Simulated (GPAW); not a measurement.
Consider AlN (wurtzite (AlN)1-x(ScN)x, x = 0, P6_3mc).

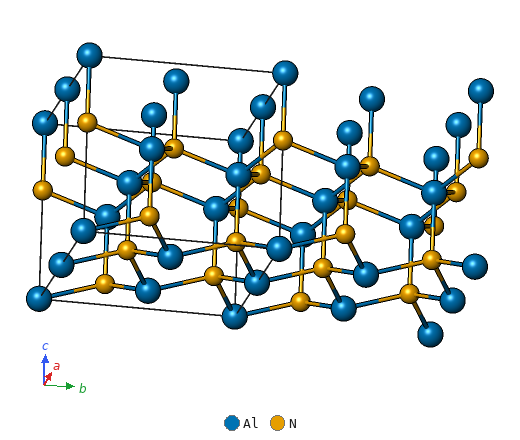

The structure (aluminium blue, nitrogen orange). 1×2×1 cells are drawn. Some periodic images of atoms are drawn too.

```xyz
16
Lattice="6.2240 0.0000 0.0000 0.0000 5.3901 0.0000 0.0000 0.0000 4.9820" Properties=species:S:1:pos:R:3 pbc="T T T"
Al    0.0000    5.3900    0.0049
N     0.0000    1.7958    0.5922
Al    0.0000    1.7967    2.4957
N     0.0000    0.0002    3.0838
Al    1.5560    2.6949    0.0048
N     1.5561    4.4909    0.5923
Al    1.5560    4.4918    2.4957
N     1.5561    2.6952    3.0838
Al    3.1120    5.3900    0.0048
N     3.1120    1.7958    0.5923
Al    3.1120    1.7967    2.4956
N     3.1120    0.0002    3.0838
Al    4.6680    2.6949    0.0048
N     4.6679    4.4909    0.5923
Al    4.6680    4.4918    2.4957
N     4.6679    2.6952    3.0838
```

Absorber: atom 2, with 3 Al at 1.89 Å and 1 Al at 1.90 Å (tetrahedral). Method: GPAW, PBE, excited-electron core hole (neutral cell), 16-atom cell with 5.0 Å between holes, 4×4×4 k points, dipole transitions, Gaussian full width 0.9 eV up to 4 eV, rising linearly to 3.5 eV at 25 eV.

Question: Predict the near-edge structure at the N K edge.

Main maxima up to 23 eV above the zero (height): 2.4 eV (1.92), 5.0 eV (2.27), 7.3 eV (2.10), 11.2 eV (0.69) and 21.1 eV (1.18). A K edge sees empty p states on the absorber. The total-energy difference is 407.25 eV. One term is added: -7.82 eV, since the hole is spin-paired here and a spin-polarised one costs that much less in the free atom (computed apart). The photon energy is then 399.43 eV. The functional leaves an error of a few eV in such absolute values.

The N K spectrum (energy from the bottom of the conduction band, which holds the excited electron; intensity scaled to a mean of 1 over the first 20 eV; polarised curves are means over the symmetry-equivalent atoms):

```
E (eV)  isotropic  ε ⊥ c  ε ∥ c
  -2.0       0.00   0.00   0.00
  -0.5       0.00   0.00   0.00
   1.0       0.21   0.20   0.22
   2.5       1.91   1.87   1.99
   4.0       1.40   1.56   1.07
   5.5       2.01   2.03   1.98
   7.0       1.99   1.74   2.48
   8.5       1.11   1.11   1.12
  10.0       0.59   0.72   0.31
  11.5       0.68   0.68   0.67
  13.0       0.41   0.36   0.51
  14.5       0.46   0.45   0.48
  16.0       0.52   0.50   0.55
  17.5       0.76   0.73   0.84
  19.0       1.05   1.09   0.98
  20.5       1.16   1.24   1.01
  22.0       1.14   1.18   1.05
  23.5       0.90   0.85   0.99
```

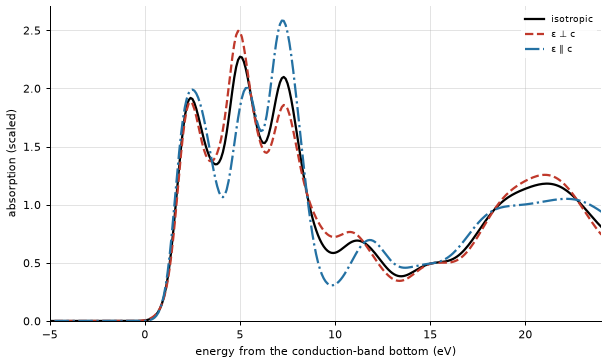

The N K edge.

The holes are only 5.0 Å apart, so the shape is probably not converged with cell size; no larger cell was run here. The mesh is coarse (0.32 Å⁻¹ between points), so small maxima may be mesh ripples.

Measured cost of the runs behind these results (GPAW, PBE, AlN, 16 atoms, cutoff 500 eV), all on 4 MPI ranks of AMD EPYC 9B45 (Zen 5), shared host:

| run | k-mesh | spectrum's k-mesh | empty bands | core hole | wall time |
| --- | --- | --- | --- | --- | --- |
| SCF | 4×5×5 | – | – | – | 20 s |
| core-level spectrum | 3×3×3 | 4×4×4 | 87 | XCH | 40 s |

[Banner, clock and machine lines of the logs are left out without a mark of their own.]

[Logs are printed without paths, hosts, clocks, repeated set-up lines and the standing remarks that a program may print on its own settings, such as how far it seeks lower states.]

[Hosts, paths, dates, database ids (printed as entryN), source tags and the programs' standing remarks are cut or masked in the printed files.]

[Lists of maxima count a maximum above −3 eV only where it reaches 4 % of the highest in the window and stands out from its surroundings by 2 % of it (1.5 % where it reaches 55 %); shoulders and weaker maxima are passed over, and of the rest the first, up to two pre-edge ones and the few strongest are named.]
